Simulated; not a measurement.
## Si₂H₅O₂: a changed input and its effect

System: Si₂H₅O₂, multiplicity 2, SMILES O[SiH](O)[SiH2].
Method of run 1: UKS B3LYP-D4/def2-SVP.

Text and figures count atoms from 1; the logs count them from 0 in places.

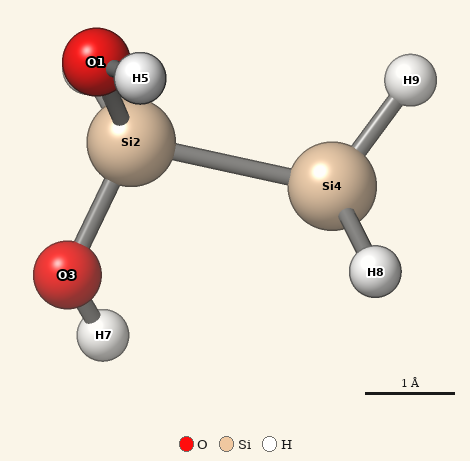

**Figure 1.** The input geometry (ball-and-stick view, seen at a tilt; atoms are numbered from 1 in the order of the input). Bond lengths as drawn: H–O 0.97 Å, H–Si 1.49 to 1.50 Å, O–Si 1.67 Å and Si–Si 2.34 Å.

Input, run 1:
```yaml
crystal:
  periodic: [false, false, false]
  atoms:
    - { symbol: O, position_ang: [0.952095, 1.347939, -0.680675] }
    - { symbol: Si, position_ang: [0.629864, -0.004745, 0.247019] }
    - { symbol: O, position_ang: [1.366881, -1.376623, -0.354938] }
    - { symbol: Si, position_ang: [-1.634658, -0.589481, 0.309094] }
    - { symbol: H, position_ang: [0.421585, 1.462067, -1.479071] }
    - { symbol: H, position_ang: [1.158003, 0.367561, 1.587126] }
    - { symbol: H, position_ang: [0.99708, -2.225872, -0.081298] }
    - { symbol: H, position_ang: [-2.161037, -1.122291, -0.985464] }
    - { symbol: H, position_ang: [-2.534422, 0.502238, 0.794791] }
magnetization:
  spin_polarized: true
  initial_magnetization: 1
basis:
  gaussian: { orbitals: def2-SVP }
hamiltonian:
  xc: { name: B3LYP }
  dispersion: d4
output:
  forces: true
```

Launched with:
```bash
dft run input.yaml --threads 1 --pin off --max-ram 2560MiB --backend cpu --events-out ev --progress --plain --runs-dir out
```

Hardware: 1 thread of Arm Neoverse V2, 24 GiB of memory available, shared host.

Output (run 1):
```
Engine: dft, aarch64-unknown-linux-gnu
Functional definition: B3LYP
  parameter a0 = 0.2
  parameter ax = 0.72
  parameter ac = 0.81
  exchange = (1 - a0 - ax)*slater_x + ax*b88_x + a0*exact_x
  correlation = (1 - ac)*vwn_rpa_c + ac*lyp_c
851 factors; integrals over basis functions are off by at most 9.7e-4 eV
mean field evaluation 1: about -19916.2105 eV, gradient 4.8e1 eV
mean field evaluation 2: about -19886.9604 eV, gradient 9.5e1 eV
mean field evaluation 4: about -19924.1020 eV, gradient 6.3e0 eV
mean field evaluation 8: about -19924.3034 eV, gradient 3.7e-1 eV
mean field evaluation 16: about -19924.3043 eV, gradient 2.0e-4 eV
mean field -19924.30427958 eV, -732.2046770960 hartree, gradient 6.7e-5 eV, S^2 0.752840; 0 other end points of the search recorded, 0 dependent functions left out
the calculation of the forces begins
reference -19924.30452619 eV, -732.2046861590 hartree; 25, 24 occupied and 64, 65 virtual orbitals, 851 factors
Total energy: -19924.62150386 eV, -732.2163348734 hartree
Atom 0 at     0.952095     1.347939    -0.680675 Å, force    -0.091721    -0.337633     0.061063 eV/Å
Atom 1 at     0.629864    -0.004745     0.247019 Å, force     0.029112     0.079615     0.115930 eV/Å
Atom 2 at     1.366881    -1.376623    -0.354938 Å, force     0.199427     0.089628    -0.135850 eV/Å
Atom 3 at    -1.634658    -0.589481     0.309094 Å, force    -0.144785     0.247217     0.096646 eV/Å
Atom 4 at     0.421585     1.462067    -1.479071 Å, force     0.086530    -0.043042    -0.049400 eV/Å
Atom 5 at     1.158003     0.367561     1.587126 Å, force    -0.019457    -0.041416    -0.029404 eV/Å
Atom 6 at     0.997080    -2.225872    -0.081298 Å, force     0.036210     0.091371    -0.043401 eV/Å
Atom 7 at    -2.161037    -1.122291    -0.985464 Å, force    -0.001420    -0.024515    -0.026185 eV/Å
Atom 8 at    -2.534422     0.502238     0.794791 Å, force    -0.093897    -0.061226     0.010601 eV/Å
Dipole moment:    -0.277252    -0.214328    -0.074173 e Å
```

For run 2 the input was changed thus:
```diff
-    - { symbol: O, position_ang: [1.366881, -1.376623, -0.354938] }
-    - { symbol: Si, position_ang: [-1.634658, -0.589481, 0.309094] }
+    - { symbol: O, position_ang: [-0.921326, 0.004795, 0.864526] }
+    - { symbol: Si, position_ang: [1.971429, -0.182169, 2.155565] }
-    - { symbol: H, position_ang: [1.158003, 0.367561, 1.587126] }
-    - { symbol: H, position_ang: [0.99708, -2.225872, -0.081298] }
-    - { symbol: H, position_ang: [-2.161037, -1.122291, -0.985464] }
-    - { symbol: H, position_ang: [-2.534422, 0.502238, 0.794791] }
+    - { symbol: H, position_ang: [0.842669, -1.12874, -0.704181] }
+    - { symbol: H, position_ang: [-1.600201, -0.444414, 0.344721] }
+    - { symbol: H, position_ang: [1.672517, 0.839297, 3.206329] }
+    - { symbol: H, position_ang: [3.440095, -0.182147, 1.872109] }
```

Predict how the results change.

With the same method and basis, run 2 lies 0.9 kcal/mol higher. The largest force goes from 0.355 to 0.442 eV/Å.

Output (run 2):
```
Engine: dft, aarch64-unknown-linux-gnu
Functional definition: B3LYP
  parameter a0 = 0.2
  parameter ax = 0.72
  parameter ac = 0.81
  exchange = (1 - a0 - ax)*slater_x + ax*b88_x + a0*exact_x
  correlation = (1 - ac)*vwn_rpa_c + ac*lyp_c
851 factors; integrals over basis functions are off by at most 1.2e-3 eV
mean field evaluation 1: about -19916.2481 eV, gradient 4.8e1 eV
mean field evaluation 2: about -19886.8937 eV, gradient 9.2e1 eV
mean field evaluation 4: about -19924.1772 eV, gradient 2.5e0 eV
mean field evaluation 8: about -19924.2705 eV, gradient 5.3e-1 eV
mean field evaluation 16: about -19924.2716 eV, gradient 2.1e-4 eV
mean field -19924.27157968 eV, -732.2034753970 hartree, gradient 2.7e-5 eV, S^2 0.752293; 0 other end points of the search recorded, 0 dependent functions left out
the calculation of the forces begins
reference -19924.27183545 eV, -732.2034847961 hartree; 25, 24 occupied and 64, 65 virtual orbitals, 851 factors
Total energy: -19924.58393206 eV, -732.2149541350 hartree
Atom 0 at     0.952095     1.347939    -0.680675 Å, force     0.038031     0.197657     0.331367 eV/Å
Atom 1 at     0.629864    -0.004745     0.247019 Å, force     0.140259     0.214702    -0.222103 eV/Å
Atom 2 at    -0.921326     0.004795     0.864526 Å, force    -0.120311    -0.189409    -0.105795 eV/Å
Atom 3 at     1.971429    -0.182169     2.155565 Å, force     0.080511     0.226031    -0.168602 eV/Å
Atom 4 at     0.421585     1.462067    -1.479071 Å, force     0.034087    -0.016862    -0.010174 eV/Å
Atom 5 at     0.842669    -1.128740    -0.704181 Å, force    -0.129434    -0.412044     0.096091 eV/Å
Atom 6 at    -1.600201    -0.444414     0.344721 Å, force    -0.013982     0.079653     0.053262 eV/Å
Atom 7 at     1.672517     0.839297     3.206329 Å, force    -0.032140    -0.051658     0.002654 eV/Å
Atom 8 at     3.440095    -0.182147     1.872109 Å, force     0.002980    -0.048070     0.023300 eV/Å
Dipole moment:    -0.338931    -0.216792    -0.376462 e Å
```

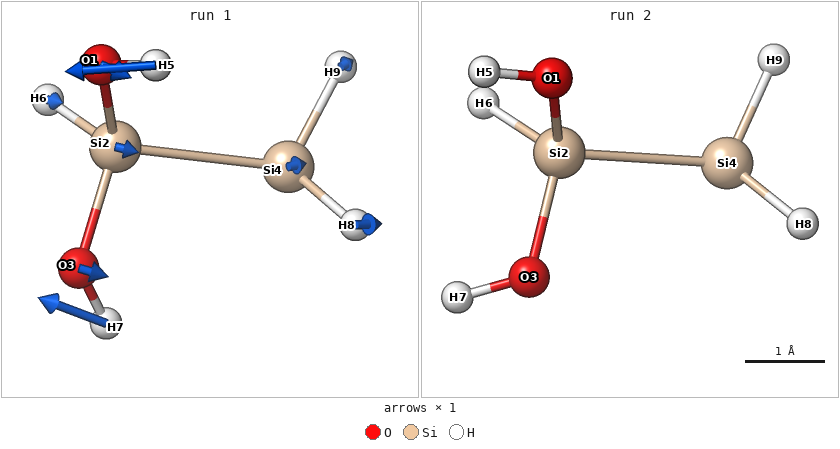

**Figure 2.** The two input geometries at one scale (ball-and-stick view, seen at a tilt). The blue arrows on the first give the shifts of the atoms after the best rigid fit, at true length. The largest move after the best rigid fit is that of H5, 1.18 Å. Largest moves by element: H 1.18 Å, O 0.45 Å, Si 0.32 Å.

The two runs side by side:

```csv
quantity,run 1,run 2
outcome,converged,converged
total energy (hartree),−732.216335,−732.214954
⟨S²⟩,0.753,0.752
largest force (eV/Å),0.355,0.442
basis functions,89,89
wall time (shared host),5.4 s,5.7 s
```
